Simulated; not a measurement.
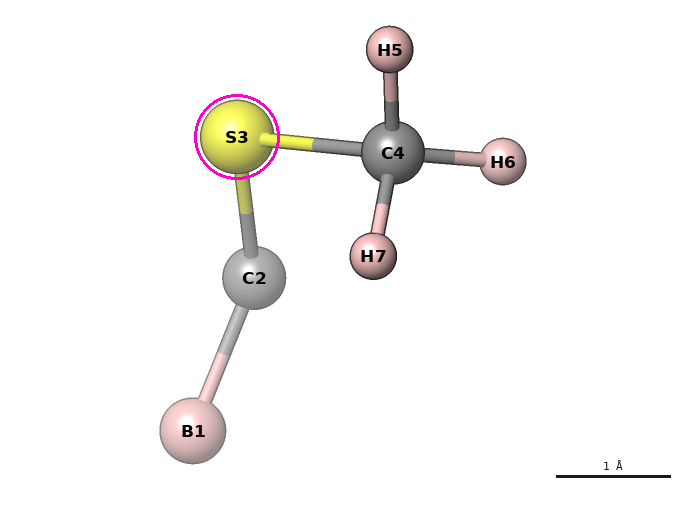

Orthographic view. Atoms fade into the background with distance from the viewer. The computed structure is the end point of a PBE-D4/def2-SVP optimisation. No frequency run is at hand to confirm it as a minimum.

Name the neighbours of the circled atom.

The circled atom is S3; it is bonded to C2, C4.

Which two atoms are farthest apart in space?

B1 and H5, 4.88 Å.

Of C2 and S3, which is nearer the viewer?

S3; the bond to C2 points away from the viewer, so it looks shorter than its 1.63 Å.

The calculation behind this (7 atoms in its input) took 7 s of wall time on 2 threads of Intel Xeon 6975P-C. The host was shared with other jobs. The program was a development build.
